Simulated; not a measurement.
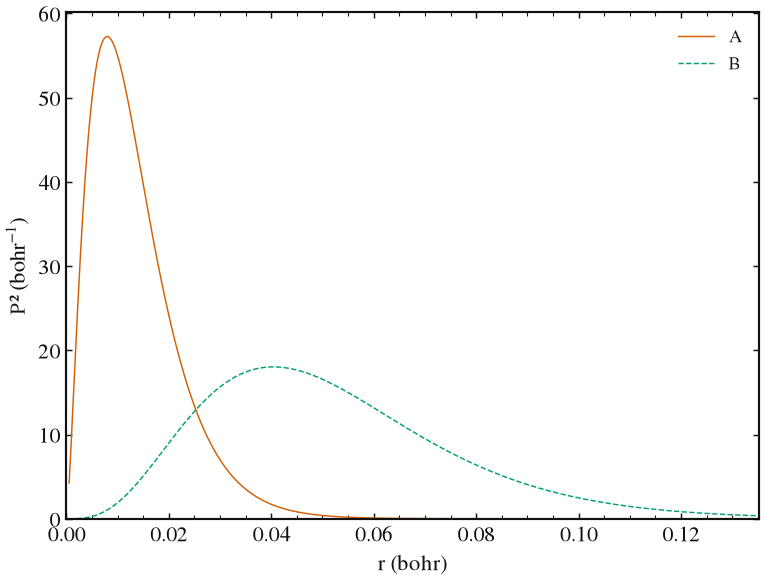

The neptunium ion Np⁷⁸⁺; electrons: [Ne] 3s2 3p3. The calculation used the in-house radial solver at this level: scalar-relativistic Kohn-Sham, r2SCAN, spin-unpolarised, spherical densities, finite nucleus.

The plot shows the radial probability densities P² of 1s and 2p.

**Which curve belongs to which orbital?**

A is 1s; B is 2p. 1s: outer maximum at 0.00797 bohr, ⟨r⟩ = 0.0134 bohr, 0 nodes, eigenvalue −126.5 keV; 2p: outer maximum at 0.0404 bohr, ⟨r⟩ = 0.0520 bohr, 0 nodes, eigenvalue −25.63 keV.

Timing: the run behind this needed 0.06 s of wall time on one thread (processor not recorded).
